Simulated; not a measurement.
# Ir(100) + 2 layers Pd(100) / 5.0 Å vacuum / Ir(100): current against voltage, part 2 of 2

Aim: the current through Ir(100) + 2 layers Pd(100) / 5.0 Å vacuum / Ir(100) against voltage, with the density solved under bias.

unnamed code; plane-wave DFT, PBE, PAW files; density and current solved under bias between two reservoirs (Landauer), atoms on ideal sites; PAW set soft_1.

So far: Starting point; Under bias.

## (2) Under bias (continued)

Open channels of the leads at 0 V, zone mean against energy, zero at the Fermi level:

```csv
energy (eV),channels left,channels right
-0.288,1.77,1.75
-0.252,1.84,1.84
-0.216,1.86,1.86
-0.180,1.92,1.92
-0.144,1.98,1.98
-0.108,2.02,2.02
-0.072,2.14,2.14
-0.036,2.06,2.09
0.000,2.09,2.09
0.036,2.14,2.14
0.072,2.12,2.12
0.108,2.06,2.06
0.144,2.03,2.03
0.180,1.98,2
0.216,2.12,2.12
0.252,2.12,2.12
0.288,2.09,2.09
```

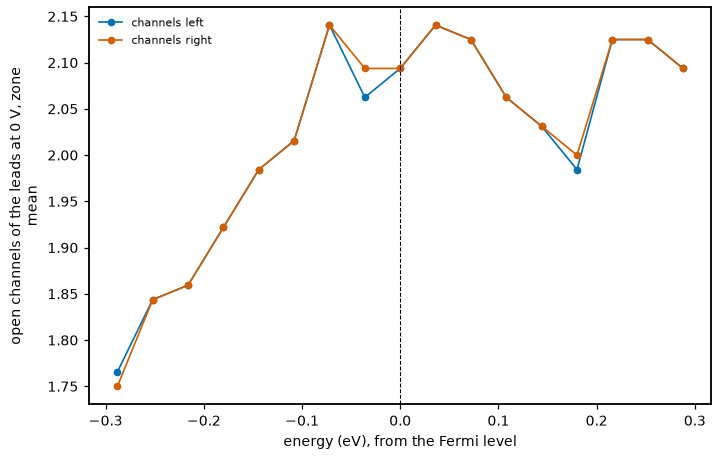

Open channels of the leads at 0 V, zone mean, plotted against energy.

Table of Hartree potential energy less that at 0 V, planar mean by z:

```csv
z (Å),0.5 V (eV),-0.5 V (eV),1 V (eV),-1 V (eV)
0,-0.0136,0.0146,-0.0250,0.0317
10,0.236,-0.234,0.472,-0.467
20,0.231,-0.226,0.462,-0.451
30,0.229,-0.229,0.456,-0.460
40,-0.252,0.243,-0.504,0.482
50,-0.256,0.258,-0.513,0.516
60,-0.263,0.265,-0.527,0.531
```

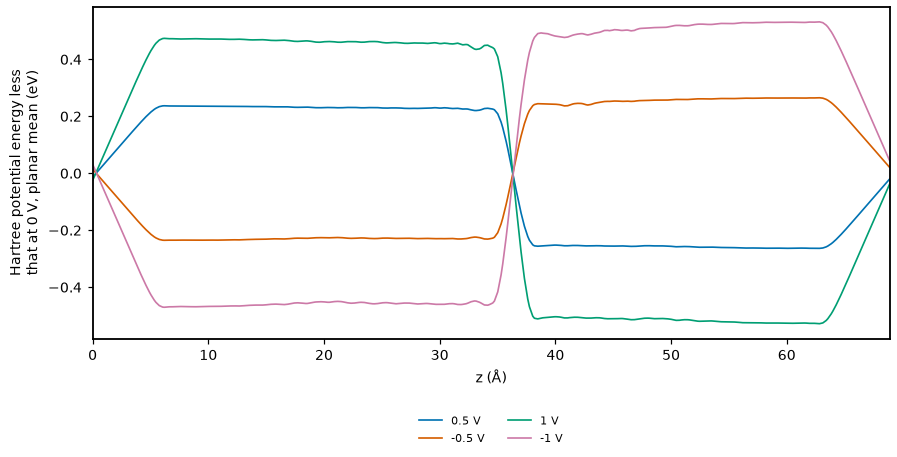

Hartree potential energy less that at 0 V, planar mean against z.

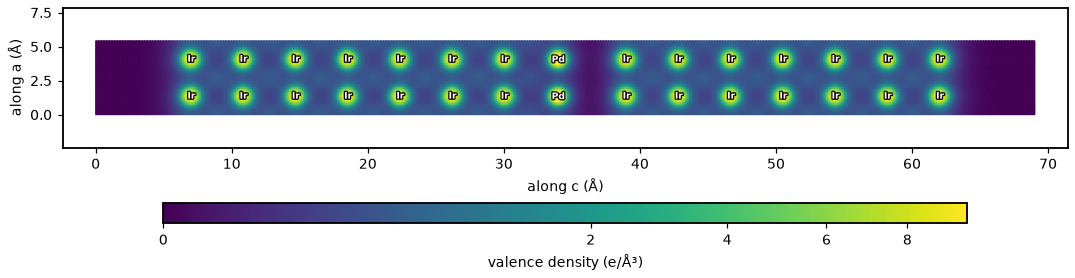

Valence density in the ca plane at fractional y = 0.000, with atoms of Ir and Pd within 0.2 Å of it. It is the smooth field of the valence electrons, not physical close to the nuclei. The map starts off the cell's origin, so that atoms lie inside it. The colour scale is stretched toward low values.

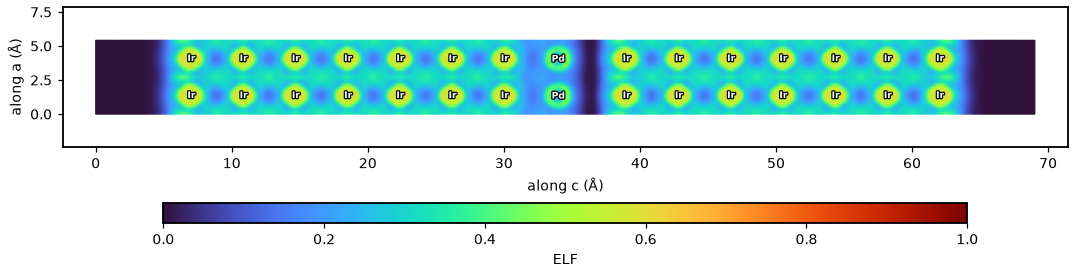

ELF in the ca plane at fractional y = 0.000, with atoms of Ir and Pd within 0.2 Å of it. It is the smooth field of the valence electrons, not physical close to the nuclei. The map starts off the cell's origin, so that atoms lie inside it.

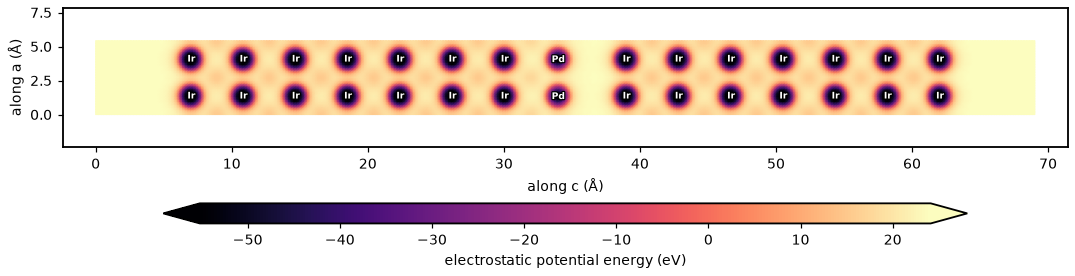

Electrostatic potential energy in the ca plane at fractional y = 0.000, with atoms of Ir and Pd within 0.2 Å of it. With pseudopotentials it is smooth inside the atoms' cores, unlike the true potential. The map starts off the cell's origin, so that atoms lie inside it.

The biased cycles converged, and the potential of a lead differs from one period to the next by at most 29 meV, within some hundredths of an eV as wanted.

By hand: at 1 V the transmission averages 0.0581 per spin between −V/2 and V/2, so I ≈ G0 T V = 7.748×10⁻⁵ S × 0.0581 × 1 V = 4.5e-6 A, against 4.6e-6 A from the program's sum.

## (3) Slope of the curve

This step: plane-wave DFT, PBE, PAW files; density and current solved under bias between two reservoirs (Landauer), differences of the sweep; PAW set soft_1.

dI/dV by differences against bias:

```csv
bias (V),dI/dV by differences (G0 a cell)
-0.750,0.0749
-0.250,0.0613
0.250,0.0515
0.750,0.0662
```

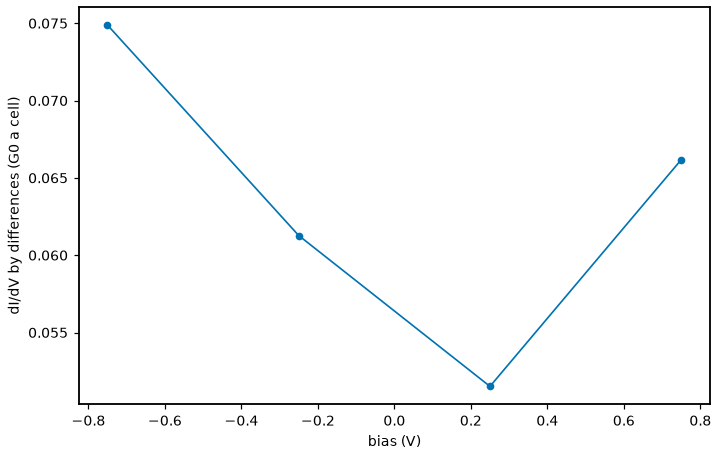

dI/dV by differences, plotted against bias.

Rectification, by row:

```
|V| (V)  I(+V) / |I(-V)|
    0.5           0.8408
      1           0.8644
```

## (4) Summary of results

```
conductance at 0 V        : 5.4e13 S/m²
current density at -1 V   : -7.16e13 A/m²
current density at -0.5 V : -3.22e13 A/m²
current density at 0.5 V  : 2.71e13 A/m²
current density at 1 V    : 6.19e13 A/m²
voltage drop at 1 V       : 0.973 V
```

**Reading.** The junction passes 6.2e13 A/m² at 1 V and has a conductance of 5.4e13 S/m² at 0 V. With 0.051 G0 per surface cell the junction lies between tunnelling and contact. 97.3 % of the bias falls between the cuts in the two leads at 1 V, the rest at the reservoirs. From 0.5 to 1 V in size, I/V changes by a factor of 1.1 on the positive branch (near linear) and 1.1 on the negative one (near linear). At ±1 V the current is 1.2 times larger when the upper lead has the higher Fermi level, and the half mesh gives the same sense (1.4). On every other k-point the current differs by up to 21 % (at 0.5 V), so the mesh isn't converged. Spin-orbit coupling is left out, which matters for Ir. Pd(100) is compressed by 1.3 % in plane to fit Ir(100), at its own atomic volume.

Measured cost of a run of the study that this comes from (SCF and current under bias, PBE, Ir13Pd, 28 atoms, k-mesh 7×7×1, cutoff 420 eV): 28 min on 4 threads of Arm Neoverse V1, shared host.

[Logs are printed without paths, hosts, clocks, repeated set-up lines and the standing remarks that a program may print on its own settings, such as how far it seeks lower states.]

[Hosts, paths, dates, database ids (printed as entryN), source tags and the programs' standing remarks are cut or masked in the printed files.]
